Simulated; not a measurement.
## How many bands does the GW gap of YAs (honeycomb monolayer) need?

Aim: see how the G0W0 gap of YAs (honeycomb monolayer) on PBE moves with empty bands and screening cutoff, and what each rung costs.

Calculated with an electronic-structure code; G0W0 on PBE, plane waves, PAW.

## Step 1: The starting structure

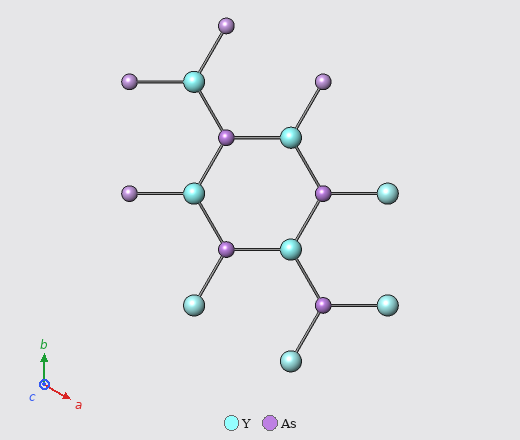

The cell as given, from above (yttrium teal, arsenic purple). 2×2×1 cells are drawn. Some periodic images of atoms are drawn too.

The cell holds 2 atoms: 1 Y and 1 As. Cell: a = 4.699 Å, b = 4.699 Å, c = 23.200 Å, α = 90.0°, β = 90.0°, γ = 120.0°. Vacuum lies along c.

The structure was relaxed with PBE. The runs that relaxed it are not among those shown. The default PAW set here is soft_2. Its files were made with PBE. The Coulomb interaction is cut off across the vacuum.

## Step 2: 96 empty bands, screening to 21 eV

Now the one-shot GW correction: screening in the RPA, then the self-energy of the levels asked for.

The input, input.yaml:

```yaml
crystal:
  lattice:
    - [4.6985374882, 0.0, 0.0]
    - [-2.3492687441, 4.0690528254, 0.0]
    - [0.0, 0.0, 23.2]
  atoms:
    - { symbol: "Y", position: [0.3333333333, 0.6666666667, 0.4999703186] }
    - { symbol: As, position: [0.6666666667, 0.3333333333, 0.5000296814] }
  periodic: [true, true, false]
kpoints:
  mp_grid: { grid: [6, 6, 1] }
hamiltonian:
  xc: pbe
scf:
  occupations: { method: fixed }
gw:
  n_empty_bands: 96
  ecut_chi: 21.0
  qp_bands: [v2, c2]
  qp_kpoints: band_edges
  screening: { model: contour_deformation }
```

Command:

```bash
$ dft run input.yaml --threads 8 --pin off --max-ram 13824MiB --backend cpu --events-out ev --progress --plain --runs-dir out
```

Numbers of over 12 decimals in the logs are rounded to 6 here.

The log of the run:

```text
Engine: dft, aarch64-unknown-linux-gnu
Pseudopotentials: kind: paw
Pseudopotential: Y, paw, valence charge 11, recommended cutoff 420 eV (normal), Y.paw
Pseudopotential: As, paw, valence charge 15, recommended cutoff 420 eV (normal), As.paw
Functional definition: PBE
  parameter kappa = 0.804
  parameter beta = 0.066725
  exchange = pbe_x(kappa = kappa, mu = beta*pi^2/3)
  correlation = pbe_c(beta = beta)
Crystal: 2 atoms, lattice volume = 443.551 Å³
Basis set: ecut = 420 eV, 8675 PW (Γ)
Bands: 17, of which v1, the nominal top of the filled ones, is band 13 counted from 1 (12 counted from 0)
Symmetry: 6 space group operations
Space group: P3m1 (ITA 156), of the structure as read, at distance tolerance 7.6e-5 Å
k-points: 7 of 36 (time reversal used)
Non-local potential: Y, projectors of the file, l = 0: 3, l = 1: 2, l = 2: 2, l = 3: 1
Non-local potential: As, projectors of the file, l = 0: 2, l = 1: 2, l = 2: 3, l = 3: 1
PAW form: soft (Blöchl's): semilocal exchange-correlation on the pseudo side does not see the compensation charge
PAW one-centre angular grid: Y, 590 points (default); XC on 64 Gauss nodes
PAW one-centre angular grid: As, 590 points (default); XC on 64 Gauss nodes
Initial density: superposition of atomic densities (neutral atoms: chi_scale 0, normalization atom), corrected by the library's trained network
Initial wavefunctions: pseudopotential atomic-orbital guess
Functional: x = pbe(κ = 0.804, μ = 0.219515), c = pbe(β = 0.066725)
SCF iter   1: F=—  HF=-8705.568870 eV  |F-HF|=—  |Δ(HF+E_count)|=         —  Δρ=1.03e-3  dr2=5.57e-3  ethr=1.77e-3  ⟨swp⟩=6.1  Hψ=597  notcnv=0  defer=12
preconditioner: auto → Resta (q_TF=auto, 1.700 Å⁻¹)  ε∞=1.8  [insulator: Δε(μ)=1.658 eV  Ē_g=5.556 eV  n_scr=42 (ndim 8)  ℏωp=5.0 eV  f_vac=0.786  ε∞_Penn≈1.8  vacuum switching on, ρ_ref=2.2e-3 e/Å³]
SCF iter   2: F=—  HF=-8705.568242 eV  |F-HF|=—  |Δ(HF+E_count)|=   6.29e-4  Δρ=4.67e-4  dr2=1.00e-3  ethr=2.14e-5  ⟨swp⟩=3.9  Hψ=296  notcnv=0  defer=13
SCF iter   3: F=—  HF=-8705.568761 eV  |F-HF|=—  |Δ(HF+E_count)|=   5.19e-4  Δρ=1.08e-4  dr2=9.61e-5  ethr=3.86e-6  ⟨swp⟩=2.9  Hψ=202  notcnv=0  defer=13
SCF iter   4: F=—  HF=-8705.568791 eV  |F-HF|=—  |Δ(HF+E_count)|=   3.01e-5  Δρ=4.17e-5  dr2=1.17e-5  ethr=3.69e-7  ⟨swp⟩=3.1  Hψ=236  notcnv=0  defer=13
SCF iter   5: F=—  HF=-8705.568800 eV  |F-HF|=—  |Δ(HF+E_count)|=   8.31e-6  Δρ=1.07e-5  dr2=1.65e-6  ethr=4.51e-8  ⟨swp⟩=3.3  Hψ=246  notcnv=0  defer=13
SCF iter   6: F=—  HF=-8705.568800 eV  |F-HF|=—  |Δ(HF+E_count)|=   7.82e-7  Δρ=4.30e-6  dr2=4.11e-7  ethr=6.36e-9  ⟨swp⟩=3.1  Hψ=200  notcnv=0  defer=13
SCF iter   7: F=-8705.568800 eV  HF=-8705.568800 eV  |F-HF|=4.54e-8  |Δ(HF+E_count)|=   3.31e-8  Δρ=1.91e-6  dr2=1.52e-8  ethr=3.85e-10  ⟨swp⟩=10.3  Hψ=587  notcnv=0
SCF 1 converged in 7 iterations: F = -8705.568800 eV  dr2 = 1.52e-8
  greatest PAW one-centre occupation: 0.999 electrons in one spin orbital (limit 2), on the As atom at site 1 (counted from 0), in its partial waves of l = 2
NSCF: frozen V_eff on 7 k-points
G₀W₀ screening: q 1/7
[... further progress lines ...]
SCF converged after 7 iterations
Free energy (F): -8705.568800 eV
Harris-Foulkes:  -8705.568800 eV  (|F-HF|=4.54e-8)
Internal energy: -8705.568800 eV  (E = F + TS)
E sigma→0 (E₀):  -8705.568800 eV
Fermi energy:    -4.496765 eV
--- Per-component energies (eV) ---
  E_band       = -689.356725
  E_kinetic    = 407.424233
  E_local      = -19308.703425  (includes V_loc(G=0)·N_el)
  E_nonlocal   = -621.027712
  E_hartree    = 9465.701431
  E_xc         = -251.986396
  E_vxc        = -277.428307  (∫ρ·V_xc dr)
  E_paw        = -4660.451247  (= ΣΔE_a)
  E_vpaw       = 178.969922  (= ΣTr[D̂ρ^β])
  E_aug_tail   = 0.000011  (compensation charges beyond the density's cutoff)
  E_ewald      = 6263.474304
  E_smearing   = -0.000000  (= −TS)
  E_closure    = 0.000000  (closes the sum)
  Σ components = -8705.568800   (vs F -8705.568800, Δ=0.00e0)
--- Band table (eV; the first three rows and the last of 7) ---
  k-point 0: bands = [... 9 lower, -13.3483, -5.5262, -5.5262, -4.7338, -2.8292, -1.5116, -1.5116, -0.5923]
  k-point 1: bands = [... 9 lower, -13.2329, -5.7459, -5.3216, -4.7760, -2.6273, -1.5913 (-1.5913°), -1.3788, -0.1530]
  k-point 2: bands = [... 9 lower, -12.9948, -5.9988, -4.8465, -4.8229, -2.2533, -1.7394, -1.1703, -1.1537]
  k-point 6: bands = [... 9 lower, -12.8096, -5.7139, -4.8648, -4.8379, -2.4703, -2.4082, -1.9626, -0.2699]
  ° read free of the cell's end (the report's vacuum.weakly_bound_levels)
--- G₀W₀: contour deformation, 6 samples at zero and on the imaginary axis and 2 off it, 36 q-points, 96 empty bands' worth ---
  eigenvalues of the whole cell's RPA ε∞ on this k-mesh (on a slab, of 1 + 4πα/V) = 1.1425, 2.1262, 2.1262; static W/v taken at q = 0 is 0.671532
  gw.qp_kpoints: band_edges: 7 of 7 stored k-points solved, in 1 pass; an edge of the gap read off the rows below is read off those points alone
  `?` marks the rows in doubt; gw_qp.tsv's column doubts and the gw_qp event give each row's grounds
    ik  band        ε_KS         Σx   Σc(E_QP)       V_xc       Z   E_QP_lin       E_QP  E_QP is
     0    12     -5.5262   -15.7485     2.0985   -13.3789  0.7073    -5.8004    -5.7973  root
     0    13     -4.7338   -12.1475     1.5512    -9.8815  0.7400    -5.4678    -5.4486  root
     0    14     -2.8292    -3.7531    -3.1370    -7.6422  0.7574    -2.0544    -2.0771  root
     0    15     -1.5116    -7.8356    -4.3502   -13.5703  0.6975     0.0100    -0.1272  root ?
     1    12     -5.3216   -15.7627     2.0169   -13.4802  0.7141    -5.5900    -5.5872  root
     1    13     -4.7760   -12.3942     1.5072   -10.2320  0.7356    -5.4470    -5.4309  root
     1    14     -2.6273    -4.1455    -3.3457    -8.3330  0.7464    -1.7537    -1.7857  root
     1    15     -1.5913    -7.7496    -4.2590   -13.3863  0.7012    -0.0832    -0.2136  root ?
     2    12     -4.8465   -12.8246     1.4337   -10.8405  0.7281    -5.4080    -5.3968  root
     2    13     -4.8229   -15.8548     1.8579   -13.7492  0.7300    -5.0726    -5.0705  root
     2    14     -2.2533    -4.8184    -3.8203    -9.6150  0.7236    -1.2247    -1.2771  root
     2    15     -1.7394    -7.6069    -4.1010   -13.0732  0.7074    -0.2554    -0.3741  root ?
     3    12     -4.8758   -13.0183     1.4009   -11.1148  0.7249    -5.3877    -5.3783  root
     3    13     -4.4968   -16.0100     1.8170   -13.9547  0.7397    -4.7368    -4.7351  root
     3    14     -2.0563    -4.8742    -3.9954    -9.8505  0.7148    -1.0188    -1.0753  root
     3    15     -1.9405    -7.8337    -3.3803   -12.5383  0.7362    -0.5322    -0.6162  root
     4    12     -5.0004   -15.7478     1.9302   -13.5367  0.7253    -5.2841    -5.2813  root
     4    13     -4.8247   -12.7279     1.4531   -10.6989  0.7301    -5.4131    -5.4007  root
     4    14     -2.3495    -4.6559    -3.6876    -9.2901  0.7299    -1.3564    -1.4029  root
     4    15     -1.8499    -7.3301    -3.9213   -12.5747  0.7145    -0.4241    -0.5266  root ?
     5    12     -4.8534   -13.0475     1.4053   -11.1385  0.7258    -5.3664    -5.3571  root
     5    13     -4.6852   -15.5008     1.8964   -13.2432  0.7377    -5.0508    -5.0465  root
     5    14     -2.1453    -6.9134    -3.6015   -11.7703  0.7270    -0.8120    -0.8899  root
     5    15     -2.1170    -7.6156    -3.3292   -12.2294  0.7362    -0.7546    -0.8324  root
     6    12     -4.8648   -14.4041     1.9204   -11.9139  0.7386    -5.4461    -5.4345  root
     6    13     -4.8379   -13.1910     1.3951   -11.3155  0.7253    -5.3267    -5.3183  root
     6    14     -2.4703    -8.8915    -2.9370   -13.2421  0.7446    -0.9792    -1.0566  root
     6    15     -2.4082    -6.6428    -3.4045   -11.2555  0.7351    -1.1363    -1.2000  root
```

Wall time 14 s (8 threads of Arm Neoverse V1, shared host); peak memory 1.7 GiB.

This step gave:

```
bands summed                                 : 109
plane waves in the screening matrix          : 95
q-points in the mesh                         : 36
G0W0 gap on the mesh                         : 2.658 eV
k of the valence top                         : 0, -0.5, 0
k of the conduction bottom                   : 0, 0, 0
starting gap on the mesh                     : 1.668 eV
Z at the valence top                         : 0.7397
Z at the conduction bottom                   : 0.7574
least direct G0W0 gap on the computed points : 3.371 eV
```

The gap on the mesh goes from 1.67 eV to 2.66 eV, a correction of +0.99 eV. Between the two edge states, bare exchange in place of the xc potential would open the gap by 5.94 eV, and correlation takes back 4.95 eV.

## Step 3: 274 empty bands, screening to 42 eV

Another rung: the empty bands reach about as high as the screening cutoff, so the two stay in balance.

input.yaml: that of step 2 with these lines changed.

```diff
@@ -16,4 +16,4 @@
 gw:
-  n_empty_bands: 96
-  ecut_chi: 21.0
+  n_empty_bands: 274
+  ecut_chi: 42.0
   qp_bands: [v2, c2]
```

The log of the run:

```text
[...]
Crystal: 2 atoms, lattice volume = 443.551 Å³
Basis set: ecut = 420 eV, 8675 PW (Γ)
Bands: 17, of which v1, the nominal top of the filled ones, is band 13 counted from 1 (12 counted from 0)
Symmetry: 6 space group operations
[...]
k-points: 7 of 36 (time reversal used)
[...]
SCF iter   1: F=—  HF=-8705.568870 eV  |F-HF|=—  |Δ(HF+E_count)|=         —  Δρ=1.03e-3  dr2=5.57e-3  ethr=1.77e-3  ⟨swp⟩=6.1  Hψ=597  notcnv=0  defer=12
[...]
SCF iter   7: F=-8705.568800 eV  HF=-8705.568800 eV  |F-HF|=4.54e-8  |Δ(HF+E_count)|=   3.31e-8  Δρ=1.91e-6  dr2=1.52e-8  ethr=3.85e-10  ⟨swp⟩=10.3  Hψ=587  notcnv=0
SCF 1 converged in 7 iterations: F = -8705.568800 eV  dr2 = 1.52e-8
[...]
NSCF: frozen V_eff on 7 k-points
G₀W₀ screening: q 1/7
[... further progress lines ...]
SCF converged after 7 iterations
Free energy (F): -8705.568800 eV
[...]
Internal energy: -8705.568800 eV  (E = F + TS)
E sigma→0 (E₀):  -8705.568800 eV
Fermi energy:    -4.496765 eV
[...]
--- Band table (eV; the first three rows and the last of 7) ---
  k-point 0: bands = [... 9 lower, -13.3483, -5.5262, -5.5262, -4.7338, -2.8292, -1.5116, -1.5116, -0.5923]
  k-point 1: bands = [... 9 lower, -13.2329, -5.7459, -5.3216, -4.7760, -2.6273, -1.5913 (-1.5913°), -1.3788, -0.1530]
  k-point 2: bands = [... 9 lower, -12.9948, -5.9988, -4.8465, -4.8229, -2.2533, -1.7394, -1.1703, -1.1537]
  k-point 6: bands = [... 9 lower, -12.8096, -5.7139, -4.8648, -4.8379, -2.4703, -2.4082, -1.9626, -0.2699]
  ° read free of the cell's end (the report's vacuum.weakly_bound_levels)
[...]
0    12     -5.5262   -15.7485     1.8104   -13.3789  0.6986    -6.1004    -6.0854  root
     0    13     -4.7338   -12.1475     1.3654    -9.8815  0.7327    -5.6666    -5.6345  root
     0    14     -2.8292    -3.7531    -3.2446    -7.6422  0.7556    -2.1687    -2.1847  root
     0    15     -1.5116    -7.8356    -4.6446   -13.5703  0.6878    -0.3429    -0.4216  root
     1    12     -5.3216   -15.7627     1.7229   -13.4802  0.7053    -5.8948    -5.8811  root
     1    13     -4.7760   -12.3942     1.3085   -10.2320  0.7281    -5.6587    -5.6297  root
     1    14     -2.6273    -4.1455    -3.4728    -8.3330  0.7442    -1.8906    -1.9127  root
     1    15     -1.5913    -7.7496    -4.5498   -13.3863  0.6919    -0.4298    -0.5044  root
[...]
6    12     -4.8648   -14.4041     1.6759   -11.9139  0.7317    -5.7042    -5.6790  root
     6    13     -4.8379   -13.1910     1.1551   -11.3155  0.7169    -5.5782    -5.5584  root
     6    14     -2.4703    -8.8915    -3.2532   -13.2421  0.7361    -1.3314    -1.3728  root
     6    15     -2.4082    -6.6428    -3.6520   -11.2555  0.7285    -1.4101    -1.4475  root
```

It took 60 s on 8 threads; peak memory 4.7 GiB.

Numbers from this step:

```yaml
bands_summed: 287
plane_waves_in_the_screening_matrix: 295
q_points_in_the_mesh: 36
g0w0_gap_on_the_mesh: 2.866 eV
k_of_the_valence_top: 0, -0.5, 0
k_of_the_conduction_bottom: 0, 0, 0
starting_gap_on_the_mesh: 1.668 eV
z_at_the_valence_top: 0.7303
z_at_the_conduction_bottom: 0.7556
least_direct_g0w0_gap_on_the_computed_points: 3.450 eV
```

Against the run with 6×6×1 mesh, 96 empty bands, screening to 21 eV, the gap moves by +0.21 eV.

## Step 4: 589 empty bands, screening to 70 eV

input.yaml: that of step 3 with these lines changed.

```diff
@@ -15,5 +15,6 @@
   occupations: { method: fixed }
+  convergence: { dr2_threshold: 1.0e-10 }
 gw:
-  n_empty_bands: 274
-  ecut_chi: 42.0
+  n_empty_bands: 589
+  ecut_chi: 70.0
   qp_bands: [v2, c2]
```

The log of the run:

```text
[...]
Crystal: 2 atoms, lattice volume = 443.551 Å³
Basis set: ecut = 420 eV, 8675 PW (Γ)
Bands: 17, of which v1, the nominal top of the filled ones, is band 13 counted from 1 (12 counted from 0)
Symmetry: 6 space group operations
[...]
k-points: 7 of 36 (time reversal used)
[...]
1    15     -1.5915    -7.7497    -4.6958   -13.3863  0.6884    -0.5971    -0.6506  root
[...]
6    12     -4.8650   -14.4041     1.4966   -11.9139  0.7280    -5.8985    -5.8585  root
     6    13     -4.8380   -13.1911     0.9907   -11.3155  0.7137    -5.7543    -5.7229  root
     6    14     -2.4705    -8.8915    -3.4292   -13.2421  0.7325    -1.5213    -1.5490  root
     6    15     -2.4084    -6.6429    -3.7723   -11.2555  0.7260    -1.5402    -1.5680  root
[key lines of the parts left out:]
SCF converged after 9 iterations
Free energy (F): -8705.568800 eV
Fermi energy:    -4.496954 eV
```

Run time: 4.4 min. Hardware: 8 threads; peak memory 10 GiB; 34 min of CPU time.

Numbers from this step:

```
bands summed                                 : 602
plane waves in the screening matrix          : 589
G0W0 gap on the mesh                         : 3.045 eV
k of the valence top                         : 0, -0.5, 0
k of the conduction bottom                   : 0, 0, 0
starting gap on the mesh                     : 1.668 eV
least direct G0W0 gap on the computed points : 3.531 eV
```

Against the run with 6×6×1 mesh, 274 empty bands, screening to 42 eV, the gap moves by +0.18 eV.

(Continued in part 2 of 2.)

[Paths, hosts, dates, memory and timing lines, banners, echoed tables and standing remarks are left out of the program output.]

[Logs are printed without paths, hosts, clocks, repeated set-up lines and the standing remarks that a program may print on its own settings, such as how far it seeks lower states.]

[Runs of the session that timed out or met a known fault of the program may be left out.]

[Cells called generated may have been cut or substituted from an entry of the Crystallography Open Database or the Materials Project.]

[Hosts, paths, dates, database ids (printed as entryN), source tags and the programs' standing remarks are cut or masked in the printed files.]
